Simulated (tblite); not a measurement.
# Run report: C$_{5}$H$_{11}$FSi$_{2}$, geometry relaxation

C$_{5}$H$_{11}$FSi$_{2}$, computed with GFN2-xTB geometry optimisation, gas phase (tblite 0.8.0).

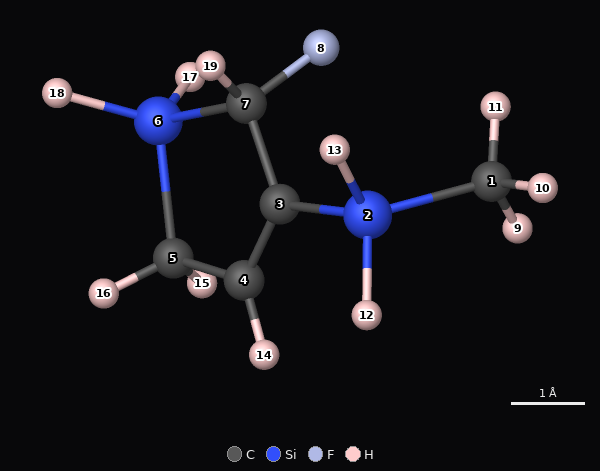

The structure as given in the input (ball-and-stick view, seen at a tilt; atoms are numbered from 1 in the order of the input). Bond lengths as drawn: C–C 1.35 to 1.52 Å, C–F 1.36 Å, C–H 1.08 to 1.11 Å, C–Si 1.85 to 1.91 Å and H–Si 1.47 to 1.50 Å.

Input file:
```
{"job": {"kind": "relax", "xc": "GFN2-xTB", "basis": "xTB"}, "charge": 0, "multiplicity": 1}
C     -2.799500    -0.973500    -0.458100
Si    -1.887400     0.632700    -0.499200
C     -0.053400     0.379100    -0.341000
C      0.817900     0.458400    -1.374300
C      2.283300     0.215600    -1.065100
Si     2.363400    -0.104900     0.810300
C      0.479100     0.086000     1.037400
F     -0.008000    -1.089800     1.519400
H     -2.494400    -1.627400    -1.277900
H     -3.889400    -0.804000    -0.548300
H     -2.640700    -1.511400     0.478200
H     -2.173100     1.342400    -1.756300
H     -2.335400     1.504300     0.633000
H      0.524600     0.660600    -2.392800
H      2.649500    -0.642800    -1.623400
H      2.872100     1.100500    -1.324100
H      2.891000    -1.464800     1.114900
H      3.132500     0.966500     1.504500
H      0.257900     0.881700     1.766300
```

The first line tells a small driver script what to run in tblite; the rest is the geometry in Å.

Hardware: 1 CPU thread, shared host.

Run as:
```bash
OMP_NUM_THREADS=1 python <driver script> task.json out
```

What the program printed:
```
step      E/eV     max force
  0    -665.50666    1.716
  1    -665.61447    1.003
  2    -665.65196    0.396
  3    -665.67187    0.304
  4    -665.68918    0.205
  5    -665.69575    0.183
  6    -665.70119    0.148
  7    -665.70404    0.151
  8    -665.70606    0.103
  9    -665.70714    0.068
 10    -665.70774    0.050
 11    -665.70813    0.046
 12    -665.70852    0.052
 13    -665.70887    0.054
 14    -665.70911    0.032
 15    -665.70926    0.028
 16    -665.70941    0.031
 17    -665.70960    0.045
 18    -665.70979    0.045
 19    -665.70994    0.030
 20    -665.71004    0.020
 21    -665.71012    0.021
 22    -665.71020    0.023
 23    -665.71028    0.023
 24    -665.71037    0.020
 25    -665.71048    0.027
 26    -665.71063    0.037
 27    -665.71081    0.036
 28    -665.71097    0.031
 29    -665.71110    0.027
 30    -665.71120    0.026
 31    -665.71128    0.024
 32    -665.71136    0.016
 33    -665.71142    0.017
 34    -665.71148    0.022
 35    -665.71155    0.029
 36    -665.71163    0.028
 37    -665.71170    0.020
 38    -665.71178    0.020
 39    -665.71186    0.027
 40    -665.71195    0.031
 41    -665.71202    0.024
 42    -665.71208    0.020
 43    -665.71214    0.019
 44    -665.71220    0.021
 45    -665.71228    0.023
 46    -665.71234    0.020
 47    -665.71242    0.022
 48    -665.71253    0.028
 49    -665.71267    0.029
 50    -665.71281    0.027
 51    -665.71290    0.021
 52    -665.71296    0.017
 53    -665.71304    0.028
 54    -665.71316    0.036
 55    -665.71332    0.033
 56    -665.71350    0.037
 57    -665.71366    0.032
 58    -665.71380    0.032
 59    -665.71392    0.029
 60    -665.71401    0.021
 61    -665.71408    0.017
 62    -665.71414    0.019
 63    -665.71422    0.028
 64    -665.71431    0.026
 65    -665.71438    0.019
 66    -665.71443    0.014
 67    -665.71448    0.018
 68    -665.71454    0.019
 69    -665.71459    0.018
 70    -665.71464    0.022
 71    -665.71469    0.020
 72    -665.71475    0.023
 73    -665.71482    0.024
 74    -665.71487    0.016
 75    -665.71492    0.014
 76    -665.71496    0.016
 77    -665.71502    0.025
 78    -665.71511    0.027
 79    -665.71521    0.022
 80    -665.71530    0.022
 81    -665.71537    0.017
 82    -665.71545    0.027
 83    -665.71554    0.028
 84    -665.71562    0.024
 85    -665.71571    0.025
 86    -665.71582    0.023
 87    -665.71591    0.023
 88    -665.71602    0.017
 89    -665.71610    0.020
 90    -665.71618    0.020
 91    -665.71625    0.019
 92    -665.71629    0.015
 93    -665.71632    0.012
 94    -665.71633    0.010
```

Trajectory as extended XYZ (Å, eV, eV/Å), 6 of the 95 frames kept, from step=0 to step=94:
```
19
Properties=species:S:1:pos:R:3:forces:R:3 step=0 energy=-665.50666
C    -2.7995   -0.9735   -0.4581   -1.0500  -0.9480   0.0370
Si   -1.8874    0.6327   -0.4992   -0.2790   1.3110   0.1540
C    -0.0534    0.3791   -0.3410    0.6940   0.2940  -1.0820
C     0.8179    0.4584   -1.3743   -0.0560  -0.3880   1.6710
C     2.2833    0.2156   -1.0651   -0.3180   0.2450   0.0580
Si    2.3634   -0.1049    0.8103    0.9890  -0.0750   0.0790
C     0.4791    0.0860    1.0374    1.0990   0.6980  -0.3760
F    -0.0080   -1.0898    1.5194   -0.7960  -0.6780   0.4590
H    -2.4944   -1.6274   -1.2779   -0.0970   0.0440   0.1520
H    -3.8894   -0.8040   -0.5483    0.5610  -0.1450   0.0010
H    -2.6407   -1.5114    0.4782    0.0220   0.0330  -0.1620
H    -2.1731    1.3424   -1.7563    0.0420  -0.0110  -0.0030
H    -2.3354    1.5043    0.6330    0.1290  -0.2170  -0.2780
H     0.5246    0.6606   -2.3928   -0.0710   0.0120   0.1240
H     2.6495   -0.6428   -1.6234    0.0890   0.1400  -0.2650
H     2.8721    1.1005   -1.3241   -0.0280  -0.2230  -0.2540
H     2.8910   -1.4648    1.1149   -0.2680   0.4630  -0.0080
H     3.1325    0.9665    1.5045   -0.2320  -0.3290  -0.1300
H     0.2579    0.8817    1.7663   -0.4290  -0.2260  -0.1770
19
Properties=species:S:1:pos:R:3:forces:R:3 step=19 energy=-665.70994
C    -2.8248   -0.9944   -0.4572    0.0020   0.0020  -0.0020
Si   -1.9047    0.6639   -0.5009    0.0090  -0.0090  -0.0060
C    -0.0438    0.3985   -0.3280    0.0120  -0.0120   0.0030
C     0.8358    0.4530   -1.3224    0.0060  -0.0080   0.0040
C     2.2987    0.2201   -1.0752    0.0030  -0.0030   0.0270
Si    2.4184   -0.1073    0.7992   -0.0010  -0.0030   0.0050
C     0.5175    0.0876    1.0369    0.0050   0.0030   0.0090
F    -0.0624   -1.0824    1.5363    0.0040   0.0100  -0.0090
H    -2.5116   -1.6416   -1.2723    0.0030   0.0030   0.0010
H    -3.8975   -0.8469   -0.5448    0.0030  -0.0020   0.0090
H    -2.6337   -1.5221    0.4728    0.0050   0.0030  -0.0060
H    -2.1465    1.3600   -1.7719   -0.0010  -0.0090  -0.0130
H    -2.3356    1.5189    0.6146   -0.0170   0.0080   0.0050
H     0.5270    0.6712   -2.3355   -0.0080   0.0140   0.0010
H     2.6498   -0.6142   -1.6872   -0.0140   0.0260  -0.0010
H     2.8692    1.0939   -1.3974   -0.0060  -0.0210   0.0000
H     2.8634   -1.4502    1.1598   -0.0070  -0.0050  -0.0110
H     3.1468    0.9380    1.5229    0.0020  -0.0050  -0.0120
H     0.2241    0.8631    1.7538   -0.0010   0.0080  -0.0020
19
Properties=species:S:1:pos:R:3:forces:R:3 step=38 energy=-665.71178
C    -2.8117   -1.0010   -0.4542   -0.0090  -0.0150   0.0010
Si   -1.9076    0.6650   -0.5102    0.0150  -0.0070   0.0060
C    -0.0467    0.4130   -0.3148    0.0140  -0.0010  -0.0010
C     0.8312    0.4723   -1.3105    0.0080   0.0120  -0.0030
C     2.2924    0.2240   -1.0713   -0.0060  -0.0020  -0.0060
Si    2.4155   -0.1225    0.7976   -0.0070  -0.0030   0.0100
C     0.5178    0.0982    1.0481    0.0090   0.0050  -0.0040
F    -0.0714   -1.0630    1.5557   -0.0030   0.0040  -0.0050
H    -2.5102   -1.6425   -1.2777    0.0080   0.0010  -0.0110
H    -3.8868   -0.8621   -0.5195   -0.0110   0.0010   0.0000
H    -2.5999   -1.5331    0.4683    0.0130   0.0070   0.0140
H    -2.1314    1.3273   -1.8027   -0.0070   0.0030  -0.0020
H    -2.3721    1.5352    0.5799    0.0010   0.0060   0.0020
H     0.5202    0.7059   -2.3196   -0.0030  -0.0060   0.0010
H     2.6290   -0.6072   -1.6942   -0.0040  -0.0070  -0.0050
H     2.8743    1.0908   -1.3904   -0.0120   0.0070   0.0060
H     2.8351   -1.4777    1.1420   -0.0010  -0.0030  -0.0030
H     3.1735    0.9071    1.5121   -0.0040  -0.0060   0.0130
H     0.2391    0.8796    1.7651   -0.0030   0.0050  -0.0150
19
Properties=species:S:1:pos:R:3:forces:R:3 step=56 energy=-665.71350
C    -2.7847   -1.0140   -0.4372   -0.0030  -0.0130   0.0030
Si   -1.9131    0.6677   -0.5243    0.0070  -0.0160   0.0040
C    -0.0516    0.4291   -0.3244    0.0160   0.0040   0.0080
C     0.8321    0.4928   -1.3141   -0.0050  -0.0330  -0.0150
C     2.2907    0.2357   -1.0678   -0.0060   0.0120  -0.0100
Si    2.3972   -0.1539    0.7946    0.0160  -0.0030  -0.0130
C     0.5075    0.1213    1.0413    0.0090   0.0020   0.0180
F    -0.1124   -1.0086    1.5793   -0.0160  -0.0050  -0.0080
H    -2.4919   -1.6467   -1.2712   -0.0190  -0.0060   0.0000
H    -3.8646   -0.8998   -0.4660    0.0080  -0.0050  -0.0120
H    -2.5288   -1.5402    0.4777    0.0010   0.0060   0.0060
H    -2.1481    1.3014   -1.8283   -0.0030   0.0110  -0.0090
H    -2.3848    1.5523    0.5496   -0.0050   0.0130   0.0130
H     0.5241    0.7247   -2.3241    0.0090   0.0070  -0.0130
H     2.6306   -0.5818   -1.7077   -0.0050   0.0060   0.0080
H     2.8747    1.1088   -1.3638    0.0070   0.0130   0.0140
H     2.7778   -1.5305    1.0966   -0.0100  -0.0120   0.0050
H     3.1802    0.8229    1.5539    0.0070   0.0070  -0.0070
H     0.2553    0.9279    1.7397   -0.0050   0.0120   0.0060
19
Properties=species:S:1:pos:R:3:forces:R:3 step=75 energy=-665.71492
C    -2.7709   -1.0281   -0.4224   -0.0030   0.0010  -0.0060
Si   -1.9152    0.6612   -0.5353    0.0020   0.0000   0.0080
C    -0.0506    0.4407   -0.3370    0.0020   0.0060   0.0070
C     0.8373    0.4965   -1.3235   -0.0050  -0.0050  -0.0030
C     2.2962    0.2530   -1.0638   -0.0040   0.0020   0.0020
Si    2.3839   -0.1843    0.7889   -0.0020   0.0010   0.0070
C     0.5028    0.1481    1.0345    0.0030  -0.0090   0.0050
F    -0.1483   -0.9541    1.5930    0.0010  -0.0020   0.0140
H    -2.4902   -1.6653   -1.2569   -0.0020  -0.0090   0.0010
H    -3.8518   -0.9233   -0.4336   -0.0030   0.0040  -0.0060
H    -2.4949   -1.5437    0.4928   -0.0020   0.0050  -0.0060
H    -2.1648    1.2887   -1.8408    0.0040  -0.0090   0.0040
H    -2.3896    1.5495    0.5358    0.0010   0.0040   0.0000
H     0.5357    0.7180   -2.3378    0.0020   0.0040  -0.0060
H     2.6595   -0.5358   -1.7254    0.0060   0.0040   0.0040
H     2.8715    1.1463   -1.3154   -0.0060   0.0020  -0.0090
H     2.7031   -1.5816    1.0697   -0.0010   0.0010  -0.0080
H     3.2048    0.7487    1.5634    0.0010  -0.0020   0.0030
H     0.2717    0.9749    1.7172    0.0060   0.0010  -0.0120
19
Properties=species:S:1:pos:R:3:forces:R:3 step=94 energy=-665.71633
C    -2.7786   -1.0433   -0.4167    0.0000   0.0030  -0.0030
Si   -1.9142    0.6407   -0.5408   -0.0020   0.0070   0.0010
C    -0.0487    0.4340   -0.3378   -0.0020  -0.0030   0.0010
C     0.8385    0.4917   -1.3250   -0.0010  -0.0010   0.0010
C     2.3011    0.2822   -1.0576    0.0060   0.0010   0.0010
Si    2.3807   -0.2124    0.7812   -0.0010  -0.0030   0.0040
C     0.5121    0.1761    1.0375    0.0000  -0.0030   0.0010
F    -0.1635   -0.8791    1.6530   -0.0050   0.0080  -0.0030
H    -2.4966   -1.6918   -1.2418    0.0070  -0.0060   0.0010
H    -3.8585   -0.9297   -0.4395   -0.0040   0.0020   0.0000
H    -2.5153   -1.5505    0.5067    0.0010   0.0020   0.0000
H    -2.1599    1.2499   -1.8559    0.0040  -0.0030   0.0030
H    -2.3905    1.5453    0.5159   -0.0040  -0.0030   0.0000
H     0.5358    0.6980   -2.3422   -0.0030  -0.0010  -0.0020
H     2.7015   -0.4689   -1.7407   -0.0050  -0.0030  -0.0030
H     2.8475    1.2034   -1.2705    0.0040   0.0060   0.0010
H     2.6422   -1.6323    1.0042    0.0050   0.0040   0.0010
H     3.2402    0.6555    1.5887   -0.0040  -0.0040  -0.0040
H     0.3165    1.0402    1.6848    0.0030  -0.0050  -0.0020
```

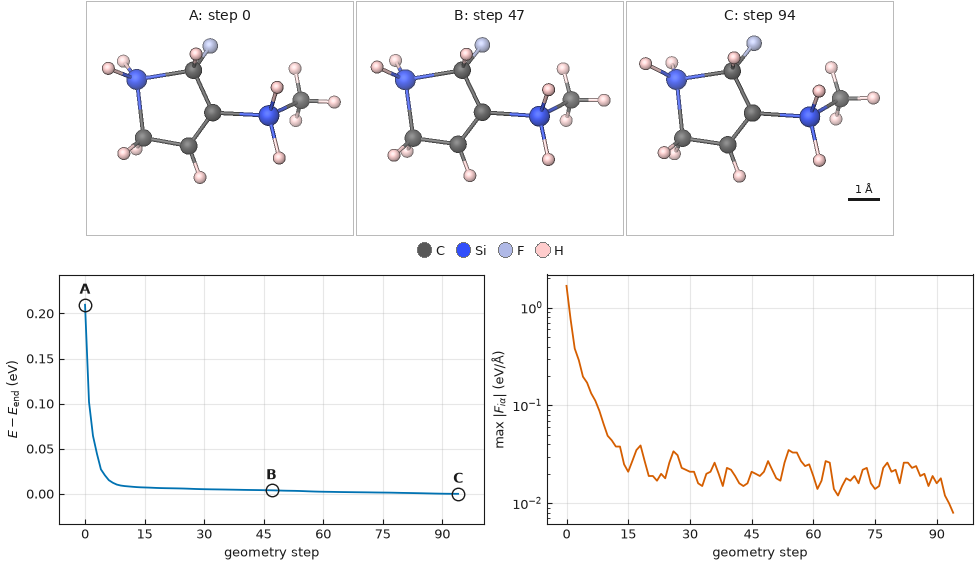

Frames of the relaxation (ball-and-stick view, seen on its broad side) above the curves, on which the letters mark them (steps are counted from 0).

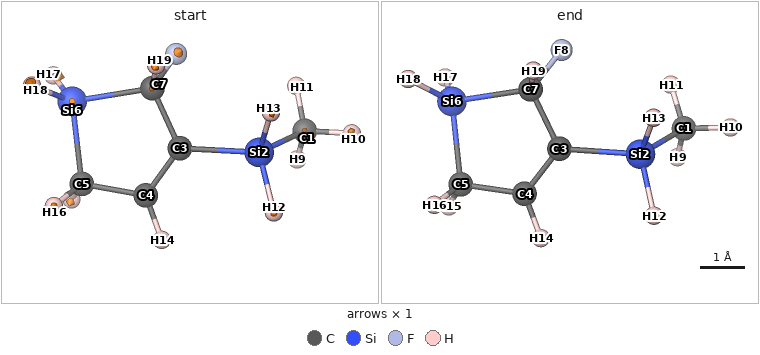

Before (left) and after (right) the relaxation, at one scale (ball-and-stick view, seen on its broad side). The orange arrows give the displacements, at true length. Over 94 geometry steps the energy falls by 0.210 eV. The largest force component goes from 1.7 to 0.008 eV/Å. H18 moves most after the best rigid fit: 0.34 Å. Largest moves by element: H 0.34 Å, F 0.29 Å, Si 0.11 Å, C 0.10 Å. Distances before and after: C1–Si2 1.848 → 1.897 Å, C7–F8 1.361 → 1.396 Å, Si2–C3 1.858 → 1.888 Å, Si6–H17 1.490 → 1.461 Å. Among the angles that change: C7–Si6–H17 114.6° → 110.5°, F8–C7–H19 108.5° → 104.4°, Si6–C7–F8 108.0° → 112.1°. (Atoms are counted from 1 in the order of the input.)

Key numbers:

| quantity | value |
| --- | --- |
| outcome | converged |
| total energy | −665.7163 eV |
| wall time | 1.3 s |
| peak memory | 0.18 GiB |

Hardware used: one thread of Arm Neoverse N1. The machine was shared with other jobs.
